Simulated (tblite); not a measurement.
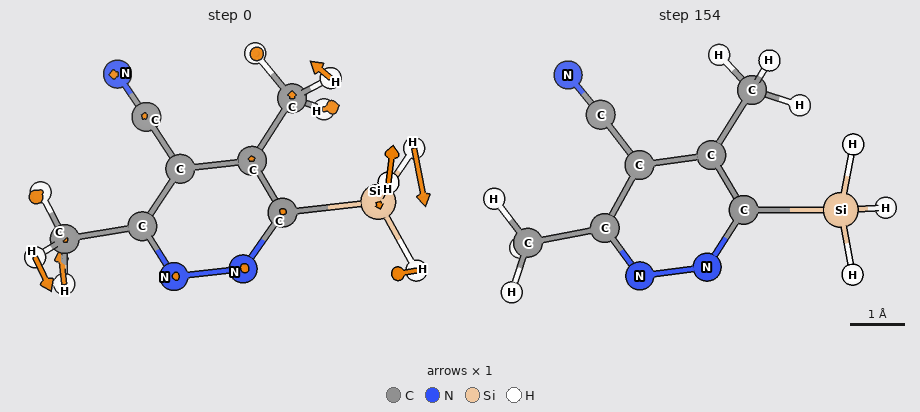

The structure of C7H9N3Si before (left) and after (right) a relaxation, at one scale. The orange arrows give the displacements, at their true length.

A ball-and-stick model, seen at a tilt.

Level of theory: GFN2-xTB geometry optimisation, gas phase in tblite. 

What changed between the two?

Answer. An H atom moves most after the best rigid fit: 1.18 Å. By element the largest moves are H 1.18 Å, N 0.21 Å, C 0.17 Å, Si 0.16 Å. Among the contacts that change: C–N 1.363 → 1.317 Å, N–N 1.346 → 1.301 Å, C–C 1.371 → 1.415 Å, C–H 1.129 → 1.090 Å. Among the angles between lasting bonds that change: N–C–Si 120.8° → 113.9°, H–Si–H 105.4° → 112.3°, Si–C–C 118.1° → 124.7°. Among other motions, torsion angles change about C–Si by about 50°, C–C by about 45°, C–C by about 30°. The energy falls by 0.625 eV in 154 geometry steps. The run took 1.2 s on 1 thread of Arm Neoverse V2, with other jobs on the host.
